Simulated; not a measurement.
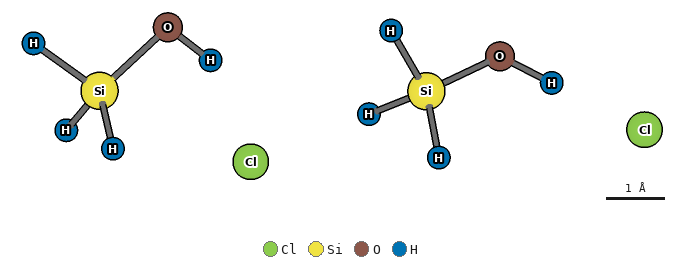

Two geometries of SiH₄OCl (charge −1), drawn at one scale. One is the start of a relaxation, the other its converged end. Style: ball-and-stick. Shown at a tilt.

The calculation used RKS PBE0/def2-SVP. (no spin polarisation; force threshold 0.02 eV/Å; at most 40 steps)

Q: Which geometry has the lower energy?

A: The left one is the relaxed one. The run prepares the start of a later molecular dynamics calculation, from a guessed geometry. The Cl atom moves most after the best rigid fit: 1.15 Å. By element the largest moves are Cl 1.15 Å, H 0.73 Å, O 0.68 Å, Si 0.23 Å. Near-neighbour distances that change, for instance: Cl–Si 3.953 → 3.131 Å, Cl–H 1.819 → 1.974 Å, O–Si 1.584 → 1.654 Å, H–Si 1.477 → 1.519 Å. Among the angles between lasting bonds that change: Si–O–H 124.3° → 102.0°, O–Si–H 111.0° → 117.3°, H–Si–H 107.5° → 103.6°. Among other motions, groups turn about O–Si by about 45°. The energy falls by 21.6 kJ/mol in 12 geometry steps. The largest force component goes from 1 to 0.019 eV/Å.

Limits of the set-up: the basis has no diffuse functions, which an anion needs.

Time and hardware: the PBE0/def2-SVP relaxation behind this (7 atoms in its input) needed 27 s on one thread of Arm Neoverse V1, with a peak memory of 0.13 GiB. Command: `dft run input.yaml --threads 1 --pin off --max-ram 2048MiB --backend cpu --events-out ev --progress --plain --runs-dir out`. The host was shared with other jobs. The program was a development build.
